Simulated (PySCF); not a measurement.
**CH8AlAs: geometry relaxation**

System: CH8AlAs.
Method: PBE0-D3(BJ)/def2-SVP geometry optimisation, gas phase (PySCF 2.14.0).

It belongs to a series of runs on one base structure; here: H on Al replaced by CH3.

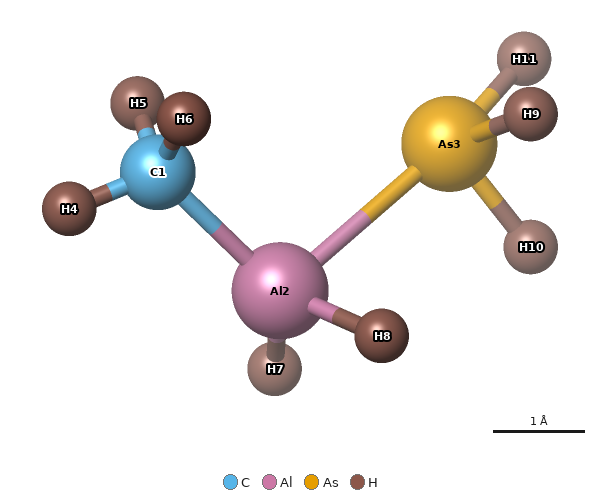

The structure as given in the input (ball-and-stick view, seen at a tilt; atoms are numbered from 1 in the order of the input). Sticks mark near contacts.

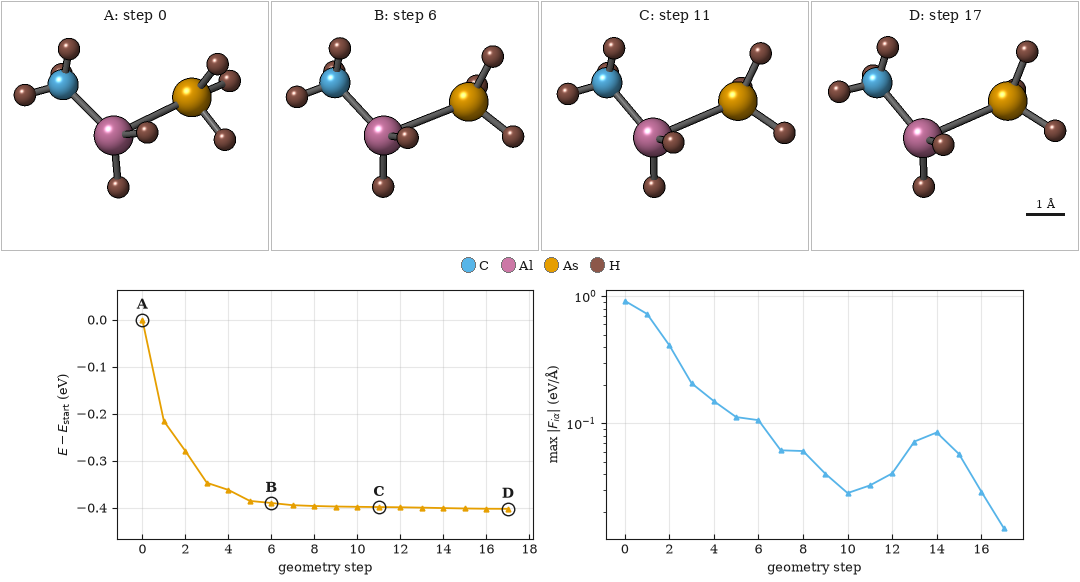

Frames of the relaxation (ball-and-stick view, seen at a tilt) above the curves, on which the letters mark them (steps are counted from 0).

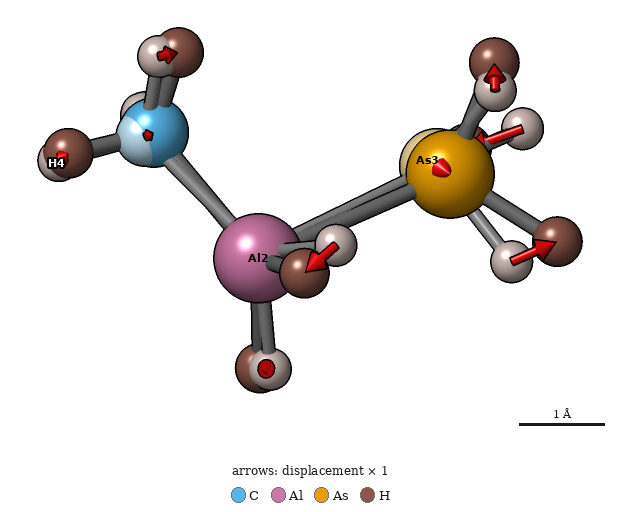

Start (faint) and end (solid) with the displacements as red arrows, at true length (ball-and-stick view, seen at a tilt). The two geometries are laid on each other by the best rigid fit. Over 17 geometry steps the energy falls by 0.402 eV. The largest force component goes from 0.92 to 0.015 eV/Å. The largest move after the best rigid fit is that of H11, 0.71 Å. By element the largest moves are H 0.71 Å, As 0.37 Å, C 0.12 Å, Al 0.08 Å. Among the contacts that change: Al2–H7 1.564 → 1.605 Å, Al2–H8 1.572 → 1.605 Å, C1–H4 1.080 → 1.104 Å, As3–H10 1.490 → 1.511 Å. Among the angles that change: Al2–As3–H11 165.4° → 121.7°, Al2–As3–H10 92.6° → 118.2°, Al2–As3–H9 104.9° → 120.0°. (Atoms are counted from 1 in the order of the input.)

The input and output of the run follow.

### The input
```
{"job": {"xc": "PBE0", "basis": "def2-SVP", "d3": "d3bj", "grid": 1, "shake": 0.01, "kind": "geom"}, "charge": 0, "multiplicity": 1}
C     -1.870390     0.495540     0.123930
Al    -0.588000    -0.896080    -0.378890
As     1.699960     0.408690    -0.042520
H     -2.899810     0.302050    -0.140770
H     -1.662230     1.475020    -0.374530
H     -1.886190     0.720180     1.199380
H     -0.234090    -1.313160    -1.844120
H     -0.026520    -1.913790     0.679940
H      2.084910     0.156640     1.406360
H      2.512280    -0.770200    -0.456860
H      2.908190     1.309270    -0.187570
```

The first line tells a small driver script what to run in PySCF; the rest is the geometry in Å.

Run as:
```bash
OMP_NUM_THREADS=1 python <driver script> task.json out
```

### Log
```
step   0  E = -2520.36412224  max force = 0.017902
step   1  E = -2520.37204084  max force = 0.014129
step   2  E = -2520.37438483  max force = 0.008001
step   3  E = -2520.37686801  max force = 0.004019
step   4  E = -2520.37742294  max force = 0.002910
step   5  E = -2520.37828400  max force = 0.002180
step   6  E = -2520.37844592  max force = 0.002061
step   7  E = -2520.37861888  max force = 0.001195
step   8  E = -2520.37868115  max force = 0.001179
step   9  E = -2520.37872220  max force = 0.000781
step  10  E = -2520.37874501  max force = 0.000550
step  11  E = -2520.37876421  max force = 0.000633
step  12  E = -2520.37878085  max force = 0.000785
step  13  E = -2520.37880925  max force = 0.001401
step  14  E = -2520.37884388  max force = 0.001649
step  15  E = -2520.37887489  max force = 0.001117
step  16  E = -2520.37889497  max force = 0.000566
step  17  E = -2520.37890254  max force = 0.000294
optimisation converged
```

### Trajectory as extended XYZ (Å, eV, eV/Å), 9 of the 18 frames kept, from step=0 to step=17
```
11
Properties=species:S:1:pos:R:3:forces:R:3 step=0 energy=-68582.60104
C    -1.8704    0.4955    0.1239    0.3599   0.9206  -0.1188
Al   -0.5880   -0.8961   -0.3789   -0.4424   0.3503  -0.0188
As    1.7000    0.4087   -0.0425    0.7663  -0.1256   0.8020
H    -2.8998    0.3020   -0.1408   -0.7806  -0.4039  -0.2323
H    -1.6622    1.4750   -0.3745    0.1226  -0.4511   0.1087
H    -1.8862    0.7202    1.1994    0.1335  -0.1075   0.1911
H    -0.2341   -1.3132   -1.8441   -0.0721  -0.0266  -0.5502
H    -0.0265   -1.9138    0.6799    0.1550  -0.1816   0.3917
H     2.0849    0.1566    1.4064   -0.2525   0.0811   0.0677
H     2.5123   -0.7702   -0.4569    0.2510  -0.4795  -0.2963
H     2.9082    1.3093   -0.1876   -0.2407   0.4239  -0.3447
11
Properties=species:S:1:pos:R:3:forces:R:3 step=2 energy=-68582.88030
C    -1.9309    0.5160    0.1067   -0.0949   0.1335   0.0759
Al   -0.6129   -0.8600   -0.3653    0.0389   0.1465  -0.1351
As    1.8104    0.2997    0.0398    0.4114  -0.3974   0.2172
H    -2.9600    0.2521   -0.1927    0.0344  -0.0814  -0.0075
H    -1.7056    1.4711   -0.3994    0.0159  -0.0394  -0.0119
H    -1.9572    0.7206    1.1903    0.0101  -0.0181  -0.0099
H    -0.3250   -1.2298   -1.8954   -0.0431  -0.0048  -0.0163
H    -0.0529   -1.8978    0.7245   -0.0192  -0.0043   0.0313
H     2.2360    0.1568    1.4887   -0.0903   0.0922  -0.0078
H     2.7089   -0.8321   -0.4252   -0.0594   0.0324  -0.0369
H     2.8275    1.3775   -0.2877   -0.2039   0.1409  -0.0991
11
Properties=species:S:1:pos:R:3:forces:R:3 step=4 energy=-68582.96297
C    -1.9117    0.5324    0.1072    0.1450  -0.0568   0.0049
Al   -0.5996   -0.8527   -0.3863    0.1470   0.0188   0.0739
As    1.8604    0.1764    0.0896   -0.1496  -0.0893  -0.0799
H    -2.9197    0.2182   -0.2134   -0.0137   0.0300   0.0020
H    -1.6928    1.4891   -0.3946   -0.0735   0.0232   0.0045
H    -1.9492    0.7100    1.1939   -0.0194   0.0288  -0.0102
H    -0.3663   -1.2115   -1.9320    0.0204   0.0106   0.0289
H    -0.1401   -1.9441    0.7075   -0.0764  -0.0475  -0.0521
H     2.2673    0.2541    1.5426    0.0139   0.0606  -0.0022
H     2.9159   -0.8189   -0.3337    0.0057   0.0160  -0.0016
H     2.5741    1.4213   -0.3964    0.0007   0.0057   0.0319
11
Properties=species:S:1:pos:R:3:forces:R:3 step=6 energy=-68582.99081
C    -1.8251    0.5307    0.1217   -0.0075   0.0441  -0.0385
Al   -0.5648   -0.8993   -0.3833   -0.0456  -0.0804   0.0483
As    1.8119    0.1251    0.1004    0.0331   0.1060   0.0360
H    -2.8360    0.2430   -0.2175   -0.0140  -0.0139   0.0240
H    -1.6102    1.5014   -0.3558    0.0231  -0.0142  -0.0079
H    -1.8868    0.6943    1.2092    0.0095  -0.0050   0.0188
H    -0.3062   -1.2133   -1.9323    0.0230   0.0211  -0.0335
H    -0.2778   -2.0933    0.6554   -0.0210  -0.0107  -0.0157
H     2.2155    0.3945    1.5323   -0.0117  -0.0178  -0.0004
H     2.9933   -0.7378   -0.2723    0.0102   0.0067  -0.0065
H     2.3244    1.4290   -0.4736    0.0010  -0.0359  -0.0247
11
Properties=species:S:1:pos:R:3:forces:R:3 step=8 energy=-68582.99721
C    -1.7833    0.5107    0.1301   -0.0546  -0.0189   0.0321
Al   -0.5672   -0.9567   -0.3830   -0.0347  -0.0046  -0.0606
As    1.7825    0.1429    0.1198    0.0342  -0.0222   0.0388
H    -2.8086    0.2563   -0.1941    0.0113   0.0081   0.0067
H    -1.5364    1.4727   -0.3489    0.0057  -0.0076  -0.0106
H    -1.8302    0.6739    1.2197    0.0196   0.0039  -0.0135
H    -0.2694   -1.2047   -1.9428    0.0127   0.0138   0.0251
H    -0.3575   -2.2031    0.6054    0.0134   0.0085   0.0102
H     2.1925    0.4910    1.5326   -0.0136  -0.0008   0.0093
H     3.0137   -0.6560   -0.2379    0.0061   0.0121  -0.0076
H     2.2021    1.4472   -0.5166   -0.0002   0.0077  -0.0299
11
Properties=species:S:1:pos:R:3:forces:R:3 step=11 energy=-68582.99947
C    -1.7861    0.4783    0.1366    0.0245  -0.0023  -0.0202
Al   -0.5650   -0.9772   -0.4028    0.0165   0.0145   0.0325
As    1.7770    0.1595    0.1294   -0.0193   0.0057  -0.0206
H    -2.8216    0.2235   -0.1490   -0.0084  -0.0101   0.0092
H    -1.5522    1.4343   -0.3615   -0.0109  -0.0012   0.0006
H    -1.7881    0.6527    1.2248   -0.0041   0.0026   0.0083
H    -0.2408   -1.1901   -1.9590    0.0018  -0.0020  -0.0126
H    -0.3392   -2.2266    0.5783   -0.0031  -0.0061  -0.0081
H     2.1614    0.5563    1.5369   -0.0005   0.0034  -0.0025
H     3.0407   -0.5975   -0.2062   -0.0004  -0.0018   0.0053
H     2.1520    1.4610   -0.5431    0.0040  -0.0028   0.0081
11
Properties=species:S:1:pos:R:3:forces:R:3 step=13 energy=-68583.00069
C    -1.7986    0.4167    0.1496    0.0138   0.0452  -0.0083
Al   -0.5361   -0.9889   -0.4218    0.0202  -0.0006   0.0394
As    1.7660    0.2071    0.1272   -0.0069   0.0720  -0.0483
H    -2.8381    0.1132   -0.0644    0.0010  -0.0293   0.0057
H    -1.6391    1.3701   -0.3821   -0.0010  -0.0095   0.0034
H    -1.7437    0.6205    1.2317   -0.0095  -0.0059   0.0053
H    -0.2052   -1.1633   -1.9815   -0.0025  -0.0107  -0.0088
H    -0.2597   -2.2401    0.5440   -0.0134  -0.0154  -0.0141
H     2.1177    0.6581    1.5271    0.0051  -0.0274   0.0053
H     3.0542   -0.5211   -0.1759    0.0012  -0.0120   0.0226
H     2.1207    1.5020   -0.5697   -0.0080  -0.0064  -0.0022
11
Properties=species:S:1:pos:R:3:forces:R:3 step=15 energy=-68583.00248
C    -1.8142    0.3247    0.1771   -0.0146   0.0474   0.0282
Al   -0.4862   -0.9978   -0.4385    0.0049  -0.0211  -0.0062
As    1.7511    0.2972    0.1013    0.0112   0.0574  -0.0298
H    -2.8369   -0.0765    0.0656    0.0115  -0.0204  -0.0076
H    -1.7826    1.2646   -0.3991    0.0071  -0.0079  -0.0007
H    -1.6945    0.5791    1.2439   -0.0027  -0.0080  -0.0050
H    -0.1736   -1.1366   -2.0069   -0.0075  -0.0093   0.0071
H    -0.1313   -2.2502    0.5003   -0.0075  -0.0048  -0.0010
H     2.0488    0.7870    1.5008    0.0094  -0.0257   0.0054
H     3.0663   -0.4029   -0.1468    0.0017  -0.0080   0.0185
H     2.0914    1.5857   -0.6132   -0.0135   0.0004  -0.0088
11
Properties=species:S:1:pos:R:3:forces:R:3 step=17 energy=-68583.00323
C    -1.8159    0.3162    0.1896    0.0031  -0.0050   0.0139
Al   -0.4801   -0.9973   -0.4313   -0.0043  -0.0082  -0.0151
As    1.7535    0.3188    0.0791    0.0008  -0.0128   0.0052
H    -2.8294   -0.1095    0.0839   -0.0003   0.0043  -0.0039
H    -1.8038    1.2521   -0.3930    0.0004   0.0004  -0.0009
H    -1.6961    0.5759    1.2547    0.0001  -0.0005  -0.0013
H    -0.1921   -1.1522   -2.0026   -0.0042  -0.0009   0.0043
H    -0.1096   -2.2441    0.5094    0.0045   0.0067   0.0077
H     2.0509    0.7869    1.4860    0.0017   0.0064  -0.0040
H     3.0682   -0.3842   -0.1649    0.0005   0.0037  -0.0066
H     2.0927    1.6117   -0.6267   -0.0023   0.0057   0.0007
```

### Results in brief

| quantity | value |
| --- | --- |
| outcome | converged |
| total energy | −2520.378903 hartree |
| dipole moment | 3.78 D |
| point group | C1 |
| hardware | 1 CPU thread, shared host |
| wall time | 74 s |
| peak memory | 0.42 GiB |

Hardware used: one thread of Arm Neoverse V1. The machine was shared with other jobs.
